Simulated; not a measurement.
# Layer-resolved density of states of P/Co(0001)

The density of states of P/Co(0001), projected onto the atoms of each layer (PBE, 6 × 6 k-points in the plane). Symbols along the top name the layers, the dashed line is the Fermi level. The brightest or darkest 1 % of values share one colour.

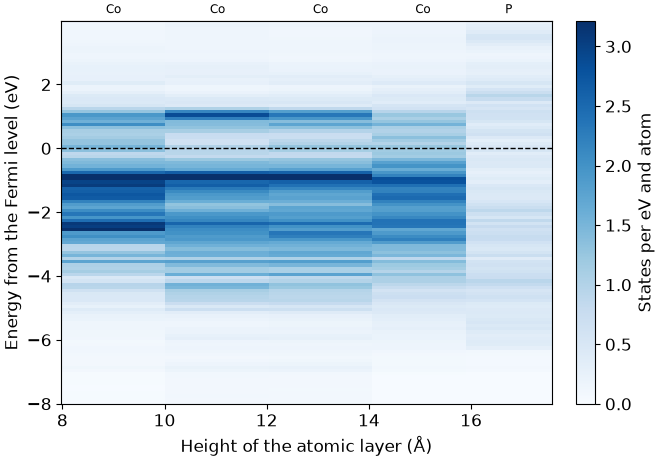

Within 1 eV of the Fermi level the Co layer at 9.0 Å has the most states, 1.66 per eV and atom, and the P layer at 16.7 Å the fewest, 0.45. There is one P atom to 10.9 Å² of surface. P sits on the upper face alone, in fcc hollows; whether it would rather sit elsewhere isn't told here. The lower face is bare.

Unless a measurement is named, the values are calculated.

Run time: 16 min on 4 threads of Arm Neoverse V1, shared host (relaxation of atoms and DOS, PBE, spin-polarised, Co8P, 18 atoms, k-mesh 6×6×1, cutoff 420 eV).
